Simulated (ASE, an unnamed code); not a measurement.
# 1T-ZrS2 zigzag nanoribbon, bare edges, Se on S sites (60 atoms): support functions against a reference, part 2 of 2

Wanted: errors and times of a linear-scaling basis for 1T-ZrS2 zigzag nanoribbon, bare edges, Se on S sites (60 atoms). A setting counts as converged where the r.m.s. difference of forces stays under 1 % of the r.m.s. force.

unnamed code; Kohn-Sham DFT, PBE, PAW (set soft_2, large core), plane waves.

The cell: 20 Zr, 35 S and 5 Se. Beside vacuum, support functions can miss their usual error bounds without a warning. The main run has no spin polarisation. The Brillouin zone is sampled at Γ only, in a cell whose periodic width is 15 Å.

So far. Step 2 (Plane-wave single point): Mean Löwdin charges: S -0.31, Se -0.22, Zr +0.73 e (they miss 0.58 % of the electrons, so they add up to more than the cell's charge). Just under the Fermi level the largest share is S p (51 % of the projected weight), just over it Zr d (51 % of the projected weight).

## 3. Local order

These statistics describe the geometry on which the runs were made.

Normalised to the volume that the atoms fill. Pair distribution functions g(r), in bins of 0.2 Å:

```tsv
r (Å)	total	S-S	S-Zr	S-Se	Zr-Zr	Zr-Se	Se-Se
2.50	4.06	0.00	9.25	0.00	0.00	8.20	0.00
2.70	0.40	0.00	0.71	0.00	0.00	2.13	0.00
2.90	0.00	0.00	0.00	0.00	0.00	0.00	0.00
3.10	0.00	0.00	0.00	0.00	0.00	0.00	0.00
3.30	0.00	0.00	0.00	0.00	0.00	0.00	0.00
3.50	0.47	1.00	0.00	0.88	0.19	0.00	3.06
3.70	3.87	6.12	0.00	7.76	9.33	0.00	0.00
3.90	0.00	0.00	0.00	0.00	0.00	0.00	0.00
4.10	0.00	0.00	0.00	0.00	0.00	0.00	0.00
4.30	0.00	0.00	0.00	0.00	0.00	0.00	0.00
4.50	1.36	0.00	3.08	0.00	0.00	2.93	0.00
4.70	0.00	0.00	0.00	0.00	0.00	0.00	0.00
4.90	0.00	0.00	0.00	0.00	0.00	0.00	0.00
5.10	0.47	1.00	0.00	1.38	0.00	0.00	0.00
5.30	0.02	0.03	0.00	0.10	0.00	0.00	0.00
5.50	0.00	0.00	0.00	0.00	0.00	0.00	0.00
5.70	1.22	0.00	2.69	0.00	0.00	3.10	0.00
5.90	0.28	0.00	0.62	0.00	0.00	0.72	0.00
6.10	0.00	0.00	0.00	0.00	0.00	0.00	0.00
6.30	1.54	2.70	0.00	3.22	2.69	0.00	0.98
6.50	0.01	0.00	0.00	0.07	0.00	0.00	0.95
6.70	0.00	0.00	0.00	0.00	0.00	0.00	0.00
6.90	0.00	0.00	0.00	0.00	0.00	0.00	0.00
7.10	0.00	0.00	0.00	0.00	0.00	0.00	0.00
7.30	0.66	1.03	0.00	0.73	2.01	0.00	2.95
7.50	0.00	0.00	0.00	0.00	0.00	0.00	0.71
7.70	0.71	0.00	1.59	0.00	0.00	1.63	0.00
7.90	0.05	0.00	0.08	0.00	0.00	0.32	0.00
```

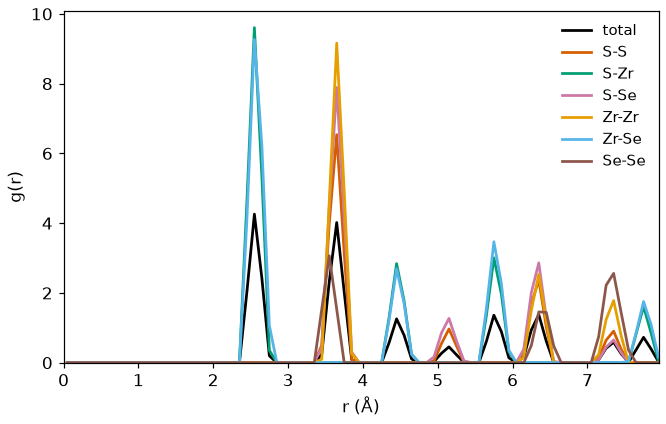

Pair distribution functions, lightly smoothed.

Bonds by pair of elements; cutoffs follow the first minimum of g(r), held within bounds set by covalent radii, and pairs that aren't listed don't count as bonded:

```tsv
pair A-B	cutoff (Å)	bonds	mean length (Å)	spread (Å)	shortest (Å)	B about A	A about B
S-Zr	3.02	94	2.57	0.025	2.51	2.69	4.7
Zr-Se	3.02	14	2.58	0.032	2.51	0.7	2.8
```

How many atoms have how many bonded neighbours:

```tsv
element	mean	1	2	3	6
S	2.69	4	3	28	0
Se	2.8	0	1	4	0
Zr	5.4	0	0	4	16
```

Bond angles, per cent of each kind in bins of 5°:

```tsv
angle (°)	S-Zr-S	Zr-S-Zr	S-Zr-Se	Zr-Se-Zr
85–90	39.1	13.8	39.4	30.8
90–95	42.4	86.2	39.4	69.2
95–100	0.0	0.0	0.0	0.0
100–105	0.0	0.0	0.0	0.0
105–110	0.0	0.0	0.0	0.0
110–115	0.0	0.0	0.0	0.0
115–120	0.0	0.0	0.0	0.0
120–125	0.0	0.0	0.0	0.0
125–130	0.0	0.0	0.0	0.0
130–135	0.0	0.0	0.0	0.0
135–140	0.0	0.0	0.0	0.0
140–145	0.0	0.0	0.0	0.0
145–150	0.0	0.0	0.0	0.0
150–155	0.0	0.0	0.0	0.0
155–160	0.0	0.0	0.0	0.0
160–165	0.0	0.0	0.0	0.0
165–170	0.0	0.0	0.0	0.0
170–175	0.0	0.0	0.0	0.0
175–180	18.5	0.0	21.2	0.0
```

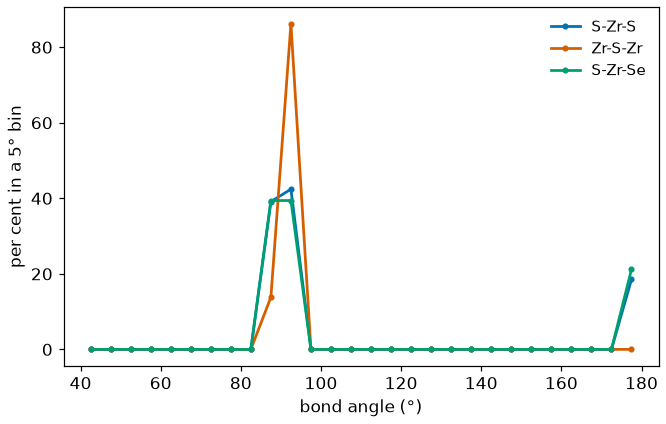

Distributions of the most common bond angles.

Bond angles (no mean is given where the spread exceeds 20°):

```tsv
angle	count	mean (°)	spread (°)
S-Zr-S	184	-	-
Zr-S-Zr	87	90.8	0.8
S-Zr-Se	66	-	-
Zr-Se-Zr	13	90.7	0.9
Se-Zr-Se	2	88.8	1.5
```

Bond length by coordination (bonds to H left out):

```tsv
element	coordination	atoms	mean bond length (Å)
S	1	4	2.58
S	2	3	2.57
S	3	28	2.57
Se	2	1	2.56
Se	3	4	2.58
Zr	3	4	2.56
Zr	6	16	2.57
```

With the cutoffs above, 80 % of S atoms have 3, 80 % of Se atoms have 3 and 80 % of Zr atoms have 6 bonded neighbours.

Local excerpt of 17 atoms (numbers count through the whole input) about Zr16, which has 3 bonded neighbours where the commonest count for Zr is 6; x, y, z are measured from there.

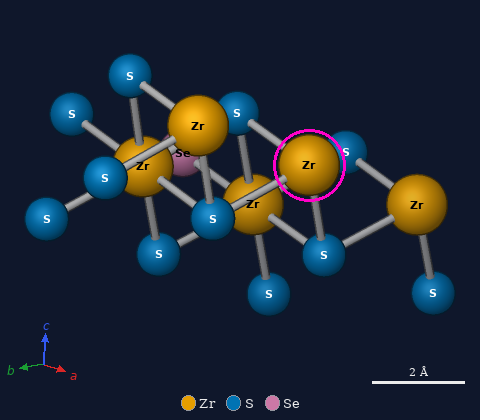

The atoms of the table, within 5.8 Å (arrows a, b, c point along x, y, z); some may hide others; the central atom is ringed.

```tsv
atom	x	y	z	distance (Å)	bonds	Löwdin charge (e)	Fx	Fy	Fz (eV/Å)
Zr16	0.00	0.00	0.00	0.00	3	0.58	-0.30	2.26	-0.01
S18	1.81	1.04	-1.45	2.54	3	-0.25	-0.11	-0.99	0.12
S17	-0.04	2.12	1.46	2.57	3	-0.34	0.03	-1.71	-0.14
S3	-1.88	1.05	-1.51	2.63	3	-0.30	0.10	-1.16	0.76
Zr31	3.60	0.00	-0.04	3.60	3	0.58	0.00	2.08	0.34
Zr19	1.81	3.18	0.00	3.66	6	0.73	-0.15	0.35	-0.82
Zr4	-1.86	3.18	-0.03	3.68	6	0.77	-0.07	1.03	-0.31
Zr1	-3.71	-0.01	0.01	3.71	3	0.58	0.31	2.15	-0.22
S32	3.60	2.14	1.45	4.43	3	-0.33	0.11	-1.94	0.23
S21	-0.04	4.20	-1.43	4.44	3	-0.31	0.03	-0.37	-0.42
S2	-3.67	2.07	1.43	4.45	3	-0.32	-0.15	-1.50	0.12
S33	5.45	1.04	-1.44	5.73	3	-0.26	0.02	-1.02	0.12
S36	3.63	4.20	-1.45	5.74	3	-0.33	0.03	-0.45	-0.15
S48	-5.50	1.02	-1.46	5.78	3	-0.27	-0.15	-1.01	0.35
Se20	1.82	5.30	1.46	5.79	3	-0.23	-0.35	-0.77	2.22
S5	-1.88	5.30	1.45	5.81	3	-0.35	0.02	-0.78	0.08
S6	-3.71	4.25	-1.50	5.84	3	-0.34	-0.01	-0.72	0.21
```

The column of bonds counts only the pairs S-Zr within 3.02 Å, Zr-Se within 3.02 Å; other neighbours, such as metal atoms beside each other in a compound, aren't counted, and periodic images can show an atom twice.

## 4. Support functions medium

The cell is solved in localised support functions.

This step: Kohn-Sham DFT, PBE, PAW (set soft_2, large core), localised support functions (medium) (unnamed code).

Input file input.yaml:

```yaml
crystal:
  lattice:
    - [14.64, 0.0, 0.0]
    - [0.0, 24.79171, 0.0]
    - [0.0, 0.0, 12.92]
  atoms:
    [... the 60 atom lines of step 2 ...]
kpoints:
  mp_grid: { grid: [1, 1, 1] }
hamiltonian:
  xc: pbe
  pseudopotentials: { kind: paw, core: large }
scf:
  occupations: { method: gaussian, width: 0.025 }
  eigensolver: { kind: { support_functions: { accuracy: medium } } }
  mixing: { beta: 0.2 }
  max_iter: 150
output:
  forces: true
  eigenvalues: true
```

Launch:

```
> dft run input.yaml --threads 8 --pin off --max-ram 15872MiB --backend cpu --events-out ev --progress --plain --runs-dir out
```

Numbers of over 12 decimals in the logs are rounded to 6 here.

The program printed:

```text
Warning: scf.eigensolver.kind.support_functions: disabling space-group detection — the functions' gradient is summed over unrotated k-points, so no spatial operation reduces the k-mesh or symmetrises the density; time reversal is kept, so that k and −k are solved as one point where they differ and the mesh holds both, and exact exchange and, on two spinor components, a DFT+U term hold to it where the run has them: [...]
settings of this run that can trade accuracy for cost: scf.eigensolver.kind.support_functions [...]
[...]
Crystal: 60 atoms, lattice volume = 4689.322 Å³
Basis set: ecut = 420 eV, 91781 PW (Γ), exchange–correlation on 200×360×180 points (8 copies of the dense FFT grid, shifted against one another)
Bands: 288, of which v1, the nominal top of the filled ones, is band 240 counted from 1 (239 counted from 0)
Symmetry: 1 space group operations
k-points: 1
[...]
SCF iter   1: F=—  HF=-128210.435267 eV  |F-HF|=—  |Δ(HF+E_count)|=         —  Δρ=2.87e-2  dr2=2.61e2  ethr=1.00e-1
[...]
SCF iter  51: F=—  HF=-128202.421217 eV  |F-HF|=—  |Δ(HF+E_count)|=   7.27e-5  Δρ=8.86e-7  dr2=8.82e-8  ethr=2.92e-11  κ⁻¹=7.4e-5(r=7)
SCF iter  52: F=-128202.421280 eV  HF=-128202.421279 eV  |F-HF|=1.33e-6  |Δ(HF+E_count)|=   6.12e-5  Δρ=7.83e-7  dr2=5.31e-8  ethr=1.84e-11
SCF 1 converged in 52 iterations: F = -128202.423075 eV  dr2 = 5.31e-8
[...]
SCF converged after 52 iterations
Stability not checked: this state was not tested for a lower state beside it, because the mixer in use, unlike msr1, does not test its closes by its own steps (another_mixer; see scf.mixing.algorithm and scf.lower_state_search)
Free energy (F): -128202.423075 eV
[...]
Internal energy: -128202.399977 eV  (E = F + TS)
E sigma→0 (E₀):  -128202.411526 eV
Entropy (-TS):   -0.023098 eV (-0.385 meV/atom)
Fermi energy:    -1.458210 eV
[...]
Σ components = -128202.423075   (vs F -128202.423075, Δ=0.00e0)
--- Forces (eV/Å), atoms counted from 1 ---
  atom   1  Zr     0.31130092     2.14902773    -0.22366585
  atom   2  S     -0.14544838    -1.50463628     0.11656006
  atom   3  S      0.10102705    -1.15743681     0.76342807
  atom   4  Zr    -0.06905367     1.02607833    -0.30866953
[...]
atom  60  S      0.09526157    -0.07922709     0.71508275
  max |Σ_I F_I| component: 5.07e-4 eV/Å
--- Band table (eV) ---
[...]
```

Wall time 3.1 min (8 threads of Arm Neoverse V2, shared host); peak memory 5.6 GiB.

The program notes that the band table was not solved further than the SCF left it and it switched symmetry off. Further notices: vacuum switching off with vacuum.

Keys that differ from the reference: support_functions.accuracy = "medium", scf.max_iter = 150 and scf.mixing.beta = 0.2.

Forces differ from the reference by 0.31 meV/Å r.m.s., 0.041 % of their size, well within a tolerance of 1 %; the energy by -0.32 meV/atom. It took 3.1 min and 52 cycles; the reference's time can't be set against it, since the two runs asked for unlike analyses.

## 5. What each setting buys

Each row is set against the plane-wave reference (Kohn-Sham DFT, PBE, PAW (set soft_2, large core), plane waves; r.m.s. force component 0.751 eV/Å). Energies are set beside the reference only for runs with its functional, potentials and electron count. Times are for 8 threads of Arm Neoverse V2, shared host. The reference's time includes the DOS and grids, which some other runs skip.

```tsv
run	Δ force, r.m.s. (meV/Å)	share of r.m.s. force (%)	Δ energy (meV/atom)	cycles	time	host memory (GiB)
reference	-	-	-	27	59 s	4.6
support functions medium	0.311	0.0414	-0.321	52	3.1 min	5.6
```

## 6. Summary of results

```
free energy per atom        : -2136.7067 eV/atom
r.m.s. force component      : 0.7508 eV/Å
wall time of the 2 DFT runs : 4.1 min
```

**Reading.** Against plane waves at 420 eV, the forces differ by 0.31 meV/Å (0.041 %) with support functions medium. At 60 atoms the run with support functions medium takes roughly 3.2 times the time of plane waves (whose run also made extra analyses, so the like-for-like ratio is larger), in 52 SCF cycles against 27. Differences between support functions and plane waves include what basis error the plane-wave run still has.

2 levels are partly filled, by over 2 % (at Γ alone): no clear gap opens at this level. Levels of broken or missing bonds inside a gap of the host would look the same. With the cutoffs above, 80 % of S atoms have 3, 80 % of Se atoms have 3 and 80 % of Zr atoms have 6 bonded neighbours.

What to keep in mind: The geometry was built by rule, was displaced at random and isn't relaxed at this level: its force components are 0.75 eV/Å r.m.s.

[Logs are printed without paths, hosts, clocks, repeated set-up lines and the standing remarks that a program may print on its own settings, such as how far it seeks lower states.]

[Hosts, paths, dates, database ids (printed as entryN), source tags and the programs' standing remarks are cut or masked in the printed files.]
